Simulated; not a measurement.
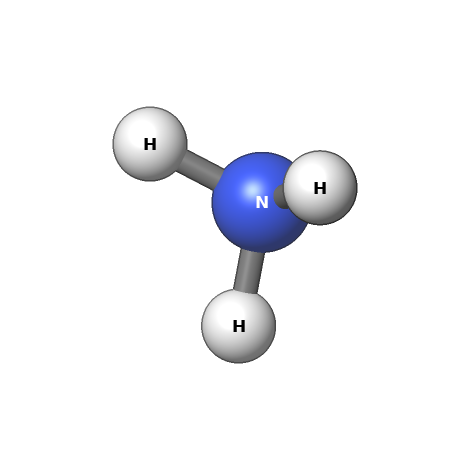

The picture comes from a calculation with the program.

A ball-and-stick model of a molecule. Every bond is drawn as one stick, whatever its order.

Describe the molecule.

The molecule is NH3. The point group is C3v. Coordination: 1 N trigonal pyramidal.

Time and hardware: a run of the PBE0-D4/def2-TZVP relaxation behind this (4 atoms in its input) took 0.85 s on 4 threads of Arm Neoverse V1. The host was shared, and the program was a development build.
